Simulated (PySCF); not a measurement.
## Excited-state calculation, with input and output: Si2PNH8

Si2PNH8, computed with TDA PBE0/def2-SVPD, vertical, gas phase, core orbitals frozen in the response (PySCF 2.14.0).

The geometry comes from this level: GFN2-xTB. It belongs to a series of runs on one base structure; here: PBE0/def2-SVPD; 12 states, TDA.

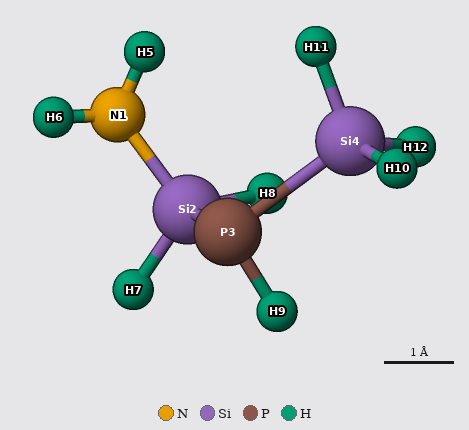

Fig. 1: The structure as given in the input (ball-and-stick view, seen at a tilt; atoms are numbered from 1 in the order of the input). Bond lengths as drawn: H–N 1.01 Å, H–P 1.38 Å, H–Si 1.46 to 1.47 Å, N–Si 1.72 Å and P–Si 2.22 to 2.25 Å.

Summary

| quantity | value |
| --- | --- |
| outcome | converged |
| total energy | −979.166442 hartree |
| HOMO | −7.01 eV |
| LUMO | −0.18 eV |
| dipole moment | 0.63 D |
| mean polarisability | 92.55 a.u. |
| lowest excitation | 5.58 eV |
| hardware | 1 CPU thread, shared host |
| wall time | 15 s |
| peak memory | 0.67 GiB |

Remarks

Settings chosen away from the usual ones: PBE0/def2-SVPD; 12 states, TDA.

Input file
```
{"job": {"kind": "uv", "xc": "PBE0", "basis": "def2-SVPD", "nstates": 12, "ntriplets": 0, "tda": true}, "charge": 0, "multiplicity": 1}
N      2.195899     0.468478     0.709549
Si     1.198795    -0.745146    -0.002553
P     -0.483522     0.116336    -1.227728
Si    -2.056798     0.475990     0.302603
H      1.798068     1.051976     1.429077
H      2.752479     1.039155     0.092364
H      2.053676    -1.490575    -0.923951
H      0.724634    -1.559315     1.119435
H     -0.976587    -1.102817    -1.643019
H     -3.313879     0.695917    -0.410784
H     -1.663272     1.677463     1.040888
H     -2.228295    -0.628148     1.252812
```

The first line tells a small driver script what to run in PySCF; the rest is the geometry in Å.

Launch command:
```bash
OMP_NUM_THREADS=1 python <driver script> task.json out
```

Log
```
coarse grid: 10896 points
cycle   1  E = -979.0220326802  dE =  1.941e-02  |g| = 3.873e-01  |ddm| = 3.833e+00
cycle   2  E = -978.9929228737  dE =  2.911e-02  |g| = 5.282e-01  |ddm| = 1.573e+00
cycle   3  E = -979.0563917768  dE = -6.347e-02  |g| = 4.411e-02  |ddm| = 8.648e-01
cycle   4  E = -979.0568685538  dE = -4.768e-04  |g| = 1.558e-02  |ddm| = 1.129e-01
cycle   5  E = -979.0569519976  dE = -8.344e-05  |g| = 3.233e-03  |ddm| = 4.393e-02
cycle   6  E = -979.0569560816  dE = -4.084e-06  |g| = 6.600e-04  |ddm| = 8.923e-03
final grid: 89752 points
cycle   7  E = -979.1664358538  dE = -1.196e-05  |g| = 5.262e-03  |ddm| = 5.460e-02
cycle   8  E = -979.1664285923  dE =  7.262e-06  |g| = 7.727e-03  |ddm| = 1.907e-02
cycle   9  E = -979.1664423389  dE = -1.375e-05  |g| = 2.680e-04  |ddm| = 1.109e-02
cycle  10  E = -979.1664423581  dE = -1.917e-08  |g| = 8.071e-05  |ddm| = 8.407e-04
cycle  11  E = -979.1664423602  dE = -2.119e-09  |g| = 2.640e-05  |ddm| = 2.453e-04
cycle  12  E = -979.1664423605  dE = -2.740e-10  |g| = 4.270e-06  |ddm| = 6.406e-05
```

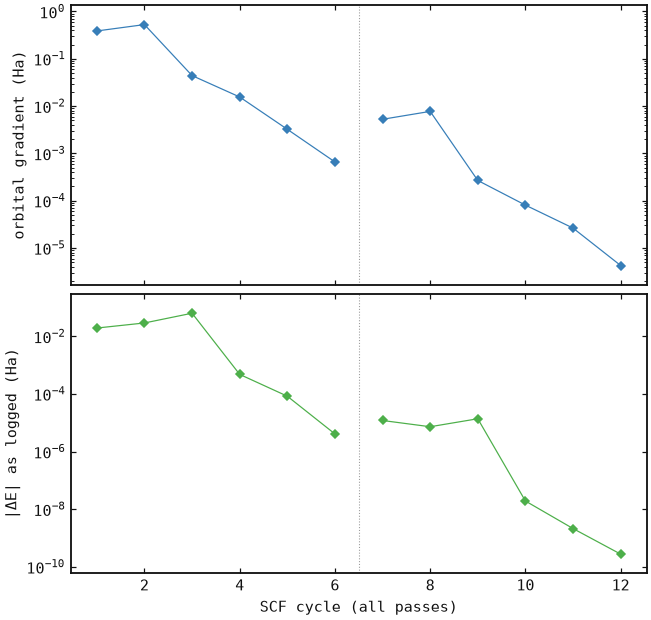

Fig. 2: Convergence of the self-consistent field: orbital gradient and size of the energy change against the SCF cycle. The dotted line marks the change from a coarse to the final integration grid. The first 6 cycles use a coarse grid, the final grid takes over at cycle 7, and the field converges after 12 cycles in all.

```
converged SCF energy = -979.1664423605

Static polarisability (au): isotropic 92.546, principal 78.649 87.732 111.258

Singlet excitations
state   eV       nm        f      main configurations
  1   5.5812    222.1   0.00251   H->L 0.92
  2   6.0149    206.1   0.03728   H->L+1 0.88
  3   6.1412    201.9   0.01050   H-1->L 0.94
  4   6.3409    195.5   0.01893   H->L+2 0.77, H->L+3 0.12
  5   6.5208    190.1   0.01082   H->L+4 0.45, H->L+3 0.27, H-1->L+1 0.09
  6   6.6361    186.8   0.04115   H->L+3 0.44, H->L+4 0.43
  7   6.8497    181.0   0.15108   H-1->L+1 0.73
  8   7.0290    176.4   0.00426   H-1->L+3 0.69, H-1->L+2 0.22
  9   7.1027    174.6   0.04270   H-1->L+2 0.67, H-1->L+3 0.18, H->L+5 0.08
 10   7.2150    171.8   0.02550   H-1->L+4 0.51, H->L+5 0.36
 11   7.3907    167.8   0.06196   H->L+5 0.32, H-1->L+4 0.26, H->L+6 0.19
 12   7.4287    166.9   0.01808   H->L+6 0.70, H->L+5 0.09
```

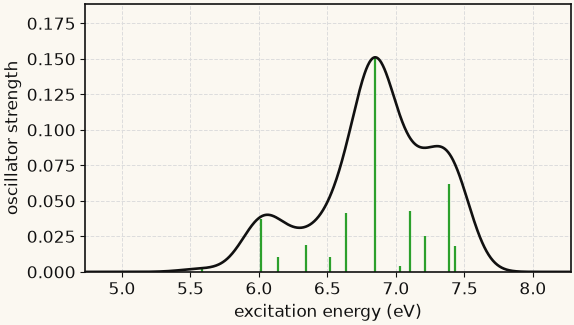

Fig. 3: Computed excitations as sticks (degenerate states added up, dark ones marked on the axis), with a Gaussian envelope of 0.35 eV full width at half maximum, scaled to the tallest. Of the 12 states the lowest lies at 5.58 eV (f = 0.003); the strongest line is at 6.85 eV, or 181 nm (f = 0.151).

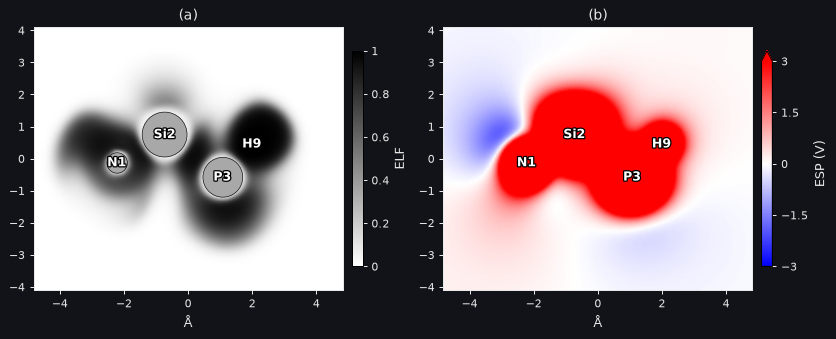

Fig. 4: (a) electron localisation function; (b) molecular electrostatic potential on the plane of atoms N1, Si2 and P3. Grey discs, where drawn, cover atomic cores. The section cuts through N, Si, P and H sites. P–H (1.38 Å): the ELF climbs to about 1 towards the hydrogen, as it does in any bond to H.

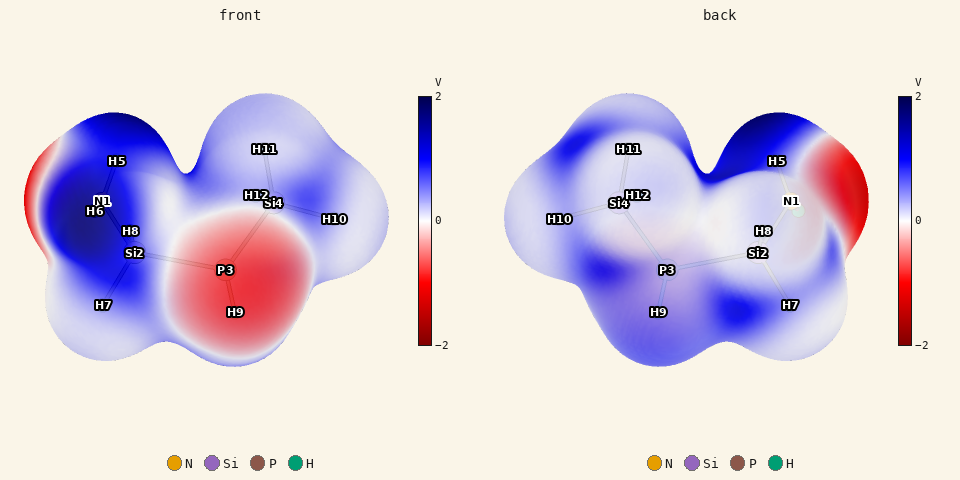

Fig. 5: The molecular electrostatic potential painted on the density surface at 0.002 e/bohr³, seen at a tilt and from behind; red is negative and blue positive. A positive charge is drawn to the negative regions and a negative charge to the positive ones. Its dipole moment is 0.63 D.

Hardware: one thread of Arm Neoverse V2. The machine was shared with other jobs.
